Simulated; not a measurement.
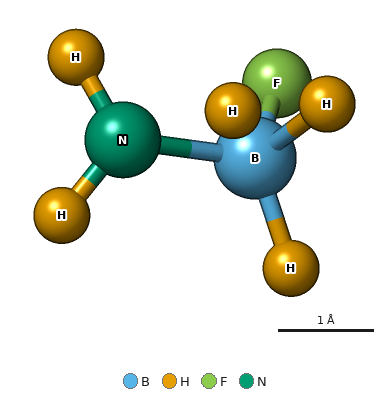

The starting structure (ball-and-stick view, seen at a tilt). Bond lengths as drawn: B–F 1.37 Å, B–H 1.22 to 1.43 Å, B–N 1.57 Å and H–N 1.02 to 1.03 Å.

## Molecular dynamics, with input and output: BNH5F (part 1 of 3)

The run: molecular dynamics of BNH5F. Method and program: RKS PBE-D4/def2-SVP.

It belongs to a series of runs on one base structure; here: dynamics from the highest image of the converged band.

## The program's output
```
Engine: dft, aarch64-unknown-linux-gnu
Functional definition: PBE
  parameter kappa = 0.804
  parameter beta = 0.06672455060314922
  exchange = pbe_x(kappa = kappa, mu = beta*pi^2/3)
  correlation = pbe_c(beta = beta)
764 factors; their error is unknown
mean field evaluation 1: about -4948.9615 eV, gradient 5.7e1 eV
mean field evaluation 2: about -4933.1802 eV, gradient 9.8e1 eV
mean field evaluation 4: about -4955.3838 eV, gradient 5.2e0 eV
mean field evaluation 8: about -4955.4059 eV, gradient 2.0e-1 eV
mean field -4955.40599909 eV, -182.1078115716 hartree, gradient 6.1e-5 eV, S^2 0.000000; 0 other end points of the search recorded, 0 dependent functions left out
the calculation of the forces begins
reference -4955.40602902 eV, -182.1078126715 hartree; 13, 13 occupied and 54, 54 virtual orbitals, 764 factors
md step     0: t =     0.00 fs  T =   300.0 K  F+E_penalty+E_count = -4955.49037266 eV  E_kin = 0.232668 eV  conserved = -4955.25770466 eV  (24 SCF iters)
these checks for a lower state are left out or cut short: starts, cluster_reference, orbital_swaps, neighbouring_geometries, increment
764 factors; their error is unknown
mean field evaluation 16: about -4955.4298 eV, gradient 1.1e0 eV
mean field -4955.39853731 eV, -182.1075373565 hartree, gradient 1.6e-5 eV, S^2 0.000000; 0 other end points of the search recorded, 0 dependent functions left out
the calculation of the forces begins
reference -4955.39856739 eV, -182.1075384617 hartree; 13, 13 occupied and 54, 54 virtual orbitals, 764 factors
md step     1: t =     0.50 fs  T =   290.8 K  F+E_penalty+E_count = -4955.48304786 eV  E_kin = 0.225538 eV  conserved = -4955.25751016 eV  (29 SCF iters, 3 dispersion substeps)
[... from here on the SCF iterations and repeated set-up lines of each step are left out, up to the last step ...]
md step     2: t =     1.00 fs  T =   267.6 K  F+E_penalty+E_count = -4955.46469908 eV  E_kin = 0.207530 eV  conserved = -4955.25716950 eV  (29 SCF iters, 3 dispersion substeps)
md step     3: t =     1.50 fs  T =   236.9 K  F+E_penalty+E_count = -4955.44050111 eV  E_kin = 0.183697 eV  conserved = -4955.25680409 eV  (29 SCF iters, 3 dispersion substeps)
md step     4: t =     2.00 fs  T =   205.8 K  F+E_penalty+E_count = -4955.41614639 eV  E_kin = 0.159640 eV  conserved = -4955.25650659 eV  (29 SCF iters, 3 dispersion substeps)
md step     5: t =     2.50 fs  T =   180.5 K  F+E_penalty+E_count = -4955.39633080 eV  E_kin = 0.139997 eV  conserved = -4955.25633341 eV  (29 SCF iters, 3 dispersion substeps)
md step     6: t =     3.00 fs  T =   164.4 K  F+E_penalty+E_count = -4955.38380824 eV  E_kin = 0.127500 eV  conserved = -4955.25630813 eV  (30 SCF iters, 3 dispersion substeps)
md step     7: t =     3.50 fs  T =   158.0 K  F+E_penalty+E_count = -4955.37898964 eV  E_kin = 0.122565 eV  conserved = -4955.25642485 eV  (30 SCF iters, 3 dispersion substeps)
md step     8: t =     4.00 fs  T =   159.1 K  F+E_penalty+E_count = -4955.38004993 eV  E_kin = 0.123404 eV  conserved = -4955.25664562 eV  (30 SCF iters, 3 dispersion substeps)
md step     9: t =     4.50 fs  T =   163.3 K  F+E_penalty+E_count = -4955.38357440 eV  E_kin = 0.126679 eV  conserved = -4955.25689571 eV  (30 SCF iters, 3 dispersion substeps)
md step    10: t =     5.00 fs  T =   166.0 K  F+E_penalty+E_count = -4955.38578404 eV  E_kin = 0.128715 eV  conserved = -4955.25706896 eV  (30 SCF iters, 3 dispersion substeps)
md step    11: t =     5.50 fs  T =   163.9 K  F+E_penalty+E_count = -4955.38420657 eV  E_kin = 0.127147 eV  conserved = -4955.25705956 eV  (30 SCF iters, 3 dispersion substeps)
md step    12: t =     6.00 fs  T =   157.9 K  F+E_penalty+E_count = -4955.37925694 eV  E_kin = 0.122431 eV  conserved = -4955.25682575 eV  (30 SCF iters, 3 dispersion substeps)
md step    13: t =     6.50 fs  T =   152.5 K  F+E_penalty+E_count = -4955.37476136 eV  E_kin = 0.118309 eV  conserved = -4955.25645263 eV  (30 SCF iters, 3 dispersion substeps)
md step    14: t =     7.00 fs  T =   155.3 K  F+E_penalty+E_count = -4955.37656821 eV  E_kin = 0.120429 eV  conserved = -4955.25613969 eV  (29 SCF iters, 3 dispersion substeps)
md step    15: t =     7.50 fs  T =   172.1 K  F+E_penalty+E_count = -4955.38952985 eV  E_kin = 0.133453 eV  conserved = -4955.25607648 eV  (29 SCF iters, 3 dispersion substeps)
md step    16: t =     8.00 fs  T =   204.2 K  F+E_penalty+E_count = -4955.41470043 eV  E_kin = 0.158406 eV  conserved = -4955.25629468 eV  (25 SCF iters, 3 dispersion substeps)
md step    17: t =     8.50 fs  T =   247.8 K  F+E_penalty+E_count = -4955.44886045 eV  E_kin = 0.192215 eV  conserved = -4955.25664562 eV  (28 SCF iters, 3 dispersion substeps)
md step    18: t =     9.00 fs  T =   296.3 K  F+E_penalty+E_count = -4955.48670377 eV  E_kin = 0.229777 eV  conserved = -4955.25692665 eV  (28 SCF iters, 3 dispersion substeps)
md step    19: t =     9.50 fs  T =   344.1 K  F+E_penalty+E_count = -4955.52390962 eV  E_kin = 0.266887 eV  conserved = -4955.25702230 eV  (29 SCF iters, 3 dispersion substeps)
md step    20: t =    10.00 fs  T =   389.5 K  F+E_penalty+E_count = -4955.55902249 eV  E_kin = 0.302080 eV  conserved = -4955.25694245 eV  (28 SCF iters, 3 dispersion substeps)
md step    21: t =    10.50 fs  T =   434.1 K  F+E_penalty+E_count = -4955.59346157 eV  E_kin = 0.336690 eV  conserved = -4955.25677122 eV  (29 SCF iters, 3 dispersion substeps)
md step    22: t =    11.00 fs  T =   481.9 K  F+E_penalty+E_count = -4955.63032856 eV  E_kin = 0.373732 eV  conserved = -4955.25659704 eV  (30 SCF iters, 3 dispersion substeps)
md step    23: t =    11.50 fs  T =   537.1 K  F+E_penalty+E_count = -4955.67302553 eV  E_kin = 0.416555 eV  conserved = -4955.25647088 eV  (28 SCF iters, 3 dispersion substeps)
md step    24: t =    12.00 fs  T =   603.4 K  F+E_penalty+E_count = -4955.72433375 eV  E_kin = 0.467937 eV  conserved = -4955.25639630 eV  (29 SCF iters, 3 dispersion substeps)
md step    25: t =    12.50 fs  T =   683.2 K  F+E_penalty+E_count = -4955.78618723 eV  E_kin = 0.529832 eV  conserved = -4955.25635549 eV  (29 SCF iters, 3 dispersion substeps)
md step    26: t =    13.00 fs  T =   778.1 K  F+E_penalty+E_count = -4955.85982527 eV  E_kin = 0.603457 eV  conserved = -4955.25636779 eV  (29 SCF iters, 3 dispersion substeps)
md step    27: t =    13.50 fs  T =   888.2 K  F+E_penalty+E_count = -4955.94535305 eV  E_kin = 0.688821 eV  conserved = -4955.25653195 eV  (29 SCF iters, 3 dispersion substeps)
md step    28: t =    14.00 fs  T =  1010.0 K  F+E_penalty+E_count = -4956.04027588 eV  E_kin = 0.783308 eV  conserved = -4955.25696801 eV  (29 SCF iters, 3 dispersion substeps)
md step    29: t =    14.50 fs  T =  1135.2 K  F+E_penalty+E_count = -4956.13806316 eV  E_kin = 0.880403 eV  conserved = -4955.25766066 eV  (29 SCF iters, 3 dispersion substeps)
md step    30: t =    15.00 fs  T =  1251.3 K  F+E_penalty+E_count = -4956.22882307 eV  E_kin = 0.970455 eV  conserved = -4955.25836770 eV  (29 SCF iters, 3 dispersion substeps)
md step    31: t =    15.50 fs  T =  1346.5 K  F+E_penalty+E_count = -4956.30303243 eV  E_kin = 1.044260 eV  conserved = -4955.25877271 eV  (29 SCF iters, 3 dispersion substeps)
md step    32: t =    16.00 fs  T =  1414.8 K  F+E_penalty+E_count = -4956.35601992 eV  E_kin = 1.097261 eV  conserved = -4955.25875918 eV  (27 SCF iters, 3 dispersion substeps)
md step    33: t =    16.50 fs  T =  1458.2 K  F+E_penalty+E_count = -4956.38942640 eV  E_kin = 1.130929 eV  conserved = -4955.25849705 eV  (27 SCF iters, 3 dispersion substeps)
md step    34: t =    17.00 fs  T =  1483.1 K  F+E_penalty+E_count = -4956.40850901 eV  E_kin = 1.150245 eV  conserved = -4955.25826448 eV  (26 SCF iters, 3 dispersion substeps)
md step    35: t =    17.50 fs  T =  1495.4 K  F+E_penalty+E_count = -4956.41794685 eV  E_kin = 1.159749 eV  conserved = -4955.25819738 eV  (28 SCF iters, 3 dispersion substeps)
md step    36: t =    18.00 fs  T =  1497.6 K  F+E_penalty+E_count = -4956.41973674 eV  E_kin = 1.161512 eV  conserved = -4955.25822471 eV  (29 SCF iters, 3 dispersion substeps)
md step    37: t =    18.50 fs  T =  1490.4 K  F+E_penalty+E_count = -4956.41412278 eV  E_kin = 1.155916 eV  conserved = -4955.25820714 eV  (29 SCF iters, 3 dispersion substeps)
md step    38: t =    19.00 fs  T =  1474.5 K  F+E_penalty+E_count = -4956.40164540 eV  E_kin = 1.143567 eV  conserved = -4955.25807866 eV  (28 SCF iters, 3 dispersion substeps)
md step    39: t =    19.50 fs  T =  1452.3 K  F+E_penalty+E_count = -4956.38423491 eV  E_kin = 1.126366 eV  conserved = -4955.25786872 eV  (28 SCF iters, 3 dispersion substeps)
md step    40: t =    20.00 fs  T =  1427.7 K  F+E_penalty+E_count = -4956.36489936 eV  E_kin = 1.107251 eV  conserved = -4955.25764885 eV  (30 SCF iters, 3 dispersion substeps)
md step    41: t =    20.50 fs  T =  1404.4 K  F+E_penalty+E_count = -4956.34668351 eV  E_kin = 1.089194 eV  conserved = -4955.25748937 eV  (30 SCF iters, 3 dispersion substeps)
md step    42: t =    21.00 fs  T =  1385.0 K  F+E_penalty+E_count = -4956.33159785 eV  E_kin = 1.074166 eV  conserved = -4955.25743209 eV  (28 SCF iters, 3 dispersion substeps)
md step    43: t =    21.50 fs  T =  1369.9 K  F+E_penalty+E_count = -4956.31995449 eV  E_kin = 1.062472 eV  conserved = -4955.25748264 eV  (29 SCF iters, 3 dispersion substeps)
md step    44: t =    22.00 fs  T =  1357.3 K  F+E_penalty+E_count = -4956.31027815 eV  E_kin = 1.052670 eV  conserved = -4955.25760820 eV  (28 SCF iters, 3 dispersion substeps)
md step    45: t =    22.50 fs  T =  1343.7 K  F+E_penalty+E_count = -4956.29983942 eV  E_kin = 1.042100 eV  conserved = -4955.25773966 eV  (28 SCF iters, 3 dispersion substeps)
md step    46: t =    23.00 fs  T =  1325.5 K  F+E_penalty+E_count = -4956.28577116 eV  E_kin = 1.027985 eV  conserved = -4955.25778568 eV  (28 SCF iters, 3 dispersion substeps)
md step    47: t =    23.50 fs  T =  1300.8 K  F+E_penalty+E_count = -4956.26652485 eV  E_kin = 1.008857 eV  conserved = -4955.25766795 eV  (28 SCF iters, 3 dispersion substeps)
md step    48: t =    24.00 fs  T =  1271.0 K  F+E_penalty+E_count = -4956.24310729 eV  E_kin = 0.985737 eV  conserved = -4955.25737055 eV  (28 SCF iters, 3 dispersion substeps)
md step    49: t =    24.50 fs  T =  1240.9 K  F+E_penalty+E_count = -4956.21934633 eV  E_kin = 0.962372 eV  conserved = -4955.25697427 eV  (28 SCF iters, 3 dispersion substeps)
md step    50: t =    25.00 fs  T =  1217.2 K  F+E_penalty+E_count = -4956.20068407 eV  E_kin = 0.944046 eV  conserved = -4955.25663816 eV  (27 SCF iters, 3 dispersion substeps)
md step    51: t =    25.50 fs  T =  1205.9 K  F+E_penalty+E_count = -4956.19178413 eV  E_kin = 0.935261 eV  conserved = -4955.25652353 eV  (27 SCF iters, 3 dispersion substeps)
md step    52: t =    26.00 fs  T =  1208.7 K  F+E_penalty+E_count = -4956.19409769 eV  E_kin = 0.937391 eV  conserved = -4955.25670707 eV  (28 SCF iters, 3 dispersion substeps)
md step    53: t =    26.50 fs  T =  1221.8 K  F+E_penalty+E_count = -4956.20470237 eV  E_kin = 0.947562 eV  conserved = -4955.25714000 eV  (25 SCF iters, 3 dispersion substeps)
md step    54: t =    27.00 fs  T =  1237.0 K  F+E_penalty+E_count = -4956.21703958 eV  E_kin = 0.959367 eV  conserved = -4955.25767306 eV  (27 SCF iters, 3 dispersion substeps)
md step    55: t =    27.50 fs  T =  1244.3 K  F+E_penalty+E_count = -4956.22317743 eV  E_kin = 0.965052 eV  conserved = -4955.25812555 eV  (28 SCF iters, 3 dispersion substeps)
md step    56: t =    28.00 fs  T =  1235.5 K  F+E_penalty+E_count = -4956.21654112 eV  E_kin = 0.958180 eV  conserved = -4955.25836157 eV  (28 SCF iters, 3 dispersion substeps)
md step    57: t =    28.50 fs  T =  1206.4 K  F+E_penalty+E_count = -4956.19395642 eV  E_kin = 0.935621 eV  conserved = -4955.25833574 eV  (28 SCF iters, 3 dispersion substeps)
md step    58: t =    29.00 fs  T =  1158.2 K  F+E_penalty+E_count = -4956.15632506 eV  E_kin = 0.898235 eV  conserved = -4955.25809016 eV  (28 SCF iters, 3 dispersion substeps)
md step    59: t =    29.50 fs  T =  1096.3 K  F+E_penalty+E_count = -4956.10796456 eV  E_kin = 0.850245 eV  conserved = -4955.25771912 eV  (28 SCF iters, 3 dispersion substeps)
md step    60: t =    30.00 fs  T =  1028.7 K  F+E_penalty+E_count = -4956.05513116 eV  E_kin = 0.797801 eV  conserved = -4955.25732994 eV  (29 SCF iters, 3 dispersion substeps)
md step    61: t =    30.50 fs  T =   963.6 K  F+E_penalty+E_count = -4956.00433029 eV  E_kin = 0.747317 eV  conserved = -4955.25701292 eV  (29 SCF iters, 3 dispersion substeps)
md step    62: t =    31.00 fs  T =   907.8 K  F+E_penalty+E_count = -4955.96086864 eV  E_kin = 0.704041 eV  conserved = -4955.25682798 eV  (29 SCF iters, 3 dispersion substeps)
md step    63: t =    31.50 fs  T =   865.3 K  F+E_penalty+E_count = -4955.92789290 eV  E_kin = 0.671096 eV  conserved = -4955.25679735 eV  (28 SCF iters, 3 dispersion substeps)
md step    64: t =    32.00 fs  T =   837.0 K  F+E_penalty+E_count = -4955.90603368 eV  E_kin = 0.649129 eV  conserved = -4955.25690471 eV  (29 SCF iters, 3 dispersion substeps)
md step    65: t =    32.50 fs  T =   820.8 K  F+E_penalty+E_count = -4955.89367246 eV  E_kin = 0.636573 eV  conserved = -4955.25709944 eV  (28 SCF iters, 3 dispersion substeps)
md step    66: t =    33.00 fs  T =   812.9 K  F+E_penalty+E_count = -4955.88774465 eV  E_kin = 0.630433 eV  conserved = -4955.25731152 eV  (28 SCF iters, 3 dispersion substeps)
md step    67: t =    33.50 fs  T =   808.9 K  F+E_penalty+E_count = -4955.88484199 eV  E_kin = 0.627369 eV  conserved = -4955.25747349 eV  (29 SCF iters, 3 dispersion substeps)
md step    68: t =    34.00 fs  T =   805.5 K  F+E_penalty+E_count = -4955.88226836 eV  E_kin = 0.624729 eV  conserved = -4955.25753984 eV  (28 SCF iters, 3 dispersion substeps)
md step    69: t =    34.50 fs  T =   801.0 K  F+E_penalty+E_count = -4955.87875083 eV  E_kin = 0.621258 eV  conserved = -4955.25749295 eV  (28 SCF iters, 3 dispersion substeps)
md step    70: t =    35.00 fs  T =   796.0 K  F+E_penalty+E_count = -4955.87469375 eV  E_kin = 0.617346 eV  conserved = -4955.25734802 eV  (27 SCF iters, 3 dispersion substeps)
md step    71: t =    35.50 fs  T =   792.6 K  F+E_penalty+E_count = -4955.87188054 eV  E_kin = 0.614704 eV  conserved = -4955.25717626 eV  (25 SCF iters, 3 dispersion substeps)
md step    72: t =    36.00 fs  T =   793.2 K  F+E_penalty+E_count = -4955.87232153 eV  E_kin = 0.615204 eV  conserved = -4955.25711728 eV  (28 SCF iters, 3 dispersion substeps)
md step    73: t =    36.50 fs  T =   798.0 K  F+E_penalty+E_count = -4955.87622920 eV  E_kin = 0.618934 eV  conserved = -4955.25729477 eV  (28 SCF iters, 3 dispersion substeps)
md step    74: t =    37.00 fs  T =   802.9 K  F+E_penalty+E_count = -4955.88036807 eV  E_kin = 0.622689 eV  conserved = -4955.25767863 eV  (27 SCF iters, 3 dispersion substeps)
md step    75: t =    37.50 fs  T =   800.1 K  F+E_penalty+E_count = -4955.87862655 eV  E_kin = 0.620558 eV  conserved = -4955.25806880 eV  (26 SCF iters, 3 dispersion substeps)
md step    76: t =    38.00 fs  T =   782.3 K  F+E_penalty+E_count = -4955.86495284 eV  E_kin = 0.606703 eV  conserved = -4955.25824965 eV  (27 SCF iters, 3 dispersion substeps)
md step    77: t =    38.50 fs  T =   745.8 K  F+E_penalty+E_count = -4955.83651418 eV  E_kin = 0.578376 eV  conserved = -4955.25813842 eV  (27 SCF iters, 3 dispersion substeps)
md step    78: t =    39.00 fs  T =   692.6 K  F+E_penalty+E_count = -4955.79497143 eV  E_kin = 0.537176 eV  conserved = -4955.25779541 eV  (27 SCF iters, 3 dispersion substeps)
md step    79: t =    39.50 fs  T =   629.6 K  F+E_penalty+E_count = -4955.74562798 eV  E_kin = 0.488280 eV  conserved = -4955.25734780 eV  (27 SCF iters, 3 dispersion substeps)
md step    80: t =    40.00 fs  T =   565.5 K  F+E_penalty+E_count = -4955.69549558 eV  E_kin = 0.438573 eV  conserved = -4955.25692256 eV  (30 SCF iters, 3 dispersion substeps)
md step    81: t =    40.50 fs  T =   508.9 K  F+E_penalty+E_count = -4955.65129481 eV  E_kin = 0.394679 eV  conserved = -4955.25661588 eV  (30 SCF iters, 3 dispersion substeps)
md step    82: t =    41.00 fs  T =   466.0 K  F+E_penalty+E_count = -4955.61790648 eV  E_kin = 0.361422 eV  conserved = -4955.25648455 eV  (29 SCF iters, 3 dispersion substeps)
md step    83: t =    41.50 fs  T =   439.6 K  F+E_penalty+E_count = -4955.59745019 eV  E_kin = 0.340905 eV  conserved = -4955.25654488 eV  (28 SCF iters, 3 dispersion substeps)
md step    84: t =    42.00 fs  T =   428.4 K  F+E_penalty+E_count = -4955.58902607 eV  E_kin = 0.332251 eV  conserved = -4955.25677531 eV  (28 SCF iters, 3 dispersion substeps)
md step    85: t =    42.50 fs  T =   428.0 K  F+E_penalty+E_count = -4955.58908613 eV  E_kin = 0.331966 eV  conserved = -4955.25712048 eV  (30 SCF iters, 3 dispersion substeps)
md step    86: t =    43.00 fs  T =   431.8 K  F+E_penalty+E_count = -4955.59237632 eV  E_kin = 0.334886 eV  conserved = -4955.25749072 eV  (27 SCF iters, 3 dispersion substeps)
md step    87: t =    43.50 fs  T =   432.8 K  F+E_penalty+E_count = -4955.59343719 eV  E_kin = 0.335679 eV  conserved = -4955.25775776 eV  (26 SCF iters, 3 dispersion substeps)
md step    88: t =    44.00 fs  T =   426.6 K  F+E_penalty+E_count = -4955.58866000 eV  E_kin = 0.330888 eV  conserved = -4955.25777150 eV  (27 SCF iters, 3 dispersion substeps)
md step    89: t =    44.50 fs  T =   414.0 K  F+E_penalty+E_count = -4955.57852588 eV  E_kin = 0.321085 eV  conserved = -4955.25744128 eV  (27 SCF iters, 3 dispersion substeps)
md step    90: t =    45.00 fs  T =   402.1 K  F+E_penalty+E_count = -4955.56874120 eV  E_kin = 0.311876 eV  conserved = -4955.25686552 eV  (25 SCF iters, 3 dispersion substeps)
md step    91: t =    45.50 fs  T =   402.4 K  F+E_penalty+E_count = -4955.56848019 eV  E_kin = 0.312121 eV  conserved = -4955.25635898 eV  (27 SCF iters, 3 dispersion substeps)
md step    92: t =    46.00 fs  T =   424.7 K  F+E_penalty+E_count = -4955.58560016 eV  E_kin = 0.329357 eV  conserved = -4955.25624364 eV  (27 SCF iters, 3 dispersion substeps)
md step    93: t =    46.50 fs  T =   471.0 K  F+E_penalty+E_count = -4955.62190803 eV  E_kin = 0.365320 eV  conserved = -4955.25658794 eV  (27 SCF iters, 3 dispersion substeps)
md step    94: t =    47.00 fs  T =   535.0 K  F+E_penalty+E_count = -4955.67213219 eV  E_kin = 0.414931 eV  conserved = -4955.25720095 eV  (27 SCF iters, 3 dispersion substeps)
md step    95: t =    47.50 fs  T =   604.6 K  F+E_penalty+E_count = -4955.72674057 eV  E_kin = 0.468911 eV  conserved = -4955.25782942 eV  (27 SCF iters, 3 dispersion substeps)
md step    96: t =    48.00 fs  T =   667.4 K  F+E_penalty+E_count = -4955.77587274 eV  E_kin = 0.517587 eV  conserved = -4955.25828544 eV  (27 SCF iters, 3 dispersion substeps)
md step    97: t =    48.50 fs  T =   714.2 K  F+E_penalty+E_count = -4955.81239210 eV  E_kin = 0.553929 eV  conserved = -4955.25846344 eV  (27 SCF iters, 3 dispersion substeps)
md step    98: t =    49.00 fs  T =   741.7 K  F+E_penalty+E_count = -4955.83359606 eV  E_kin = 0.575246 eV  conserved = -4955.25834993 eV  (27 SCF iters, 3 dispersion substeps)
md step    99: t =    49.50 fs  T =   752.2 K  F+E_penalty+E_count = -4955.84142506 eV  E_kin = 0.583399 eV  conserved = -4955.25802635 eV  (27 SCF iters, 3 dispersion substeps)
md step   100: t =    50.00 fs  T =   752.4 K  F+E_penalty+E_count = -4955.84119295 eV  E_kin = 0.583565 eV  conserved = -4955.25762792 eV  (26 SCF iters, 3 dispersion substeps)
md step   101: t =    50.50 fs  T =   750.7 K  F+E_penalty+E_count = -4955.83946065 eV  E_kin = 0.582175 eV  conserved = -4955.25728517 eV  (27 SCF iters, 3 dispersion substeps)
md step   102: t =    51.00 fs  T =   754.1 K  F+E_penalty+E_count = -4955.84193741 eV  E_kin = 0.584849 eV  conserved = -4955.25708885 eV  (28 SCF iters, 3 dispersion substeps)
md step   103: t =    51.50 fs  T =   767.0 K  F+E_penalty+E_count = -4955.85197130 eV  E_kin = 0.594885 eV  conserved = -4955.25708664 eV  (28 SCF iters, 3 dispersion substeps)
md step   104: t =    52.00 fs  T =   789.7 K  F+E_penalty+E_count = -4955.86973258 eV  E_kin = 0.612442 eV  conserved = -4955.25729096 eV  (28 SCF iters, 3 dispersion substeps)
md step   105: t =    52.50 fs  T =   817.9 K  F+E_penalty+E_count = -4955.89201257 eV  E_kin = 0.634338 eV  conserved = -4955.25767494 eV  (27 SCF iters, 3 dispersion substeps)
md step   106: t =    53.00 fs  T =   844.0 K  F+E_penalty+E_count = -4955.91271353 eV  E_kin = 0.654565 eV  conserved = -4955.25814867 eV  (27 SCF iters, 3 dispersion substeps)
md step   107: t =    53.50 fs  T =   858.5 K  F+E_penalty+E_count = -4955.92435563 eV  E_kin = 0.665816 eV  conserved = -4955.25853931 eV  (27 SCF iters, 3 dispersion substeps)
md step   108: t =    54.00 fs  T =   853.8 K  F+E_penalty+E_count = -4955.92082054 eV  E_kin = 0.662194 eV  conserved = -4955.25862671 eV  (27 SCF iters, 3 dispersion substeps)
```

Time and hardware: the PBE-D4/def2-SVP dynamics run behind this (8 atoms in its input) needed 4.4 min on one thread of Arm Neoverse V1, with a peak memory of 0.11 GiB. The command was `dft run input.yaml --threads 1 --pin off --max-ram 2048MiB --backend cpu --events-out ev --progress --plain --runs-dir out`. The host was shared, and the program was a development build.
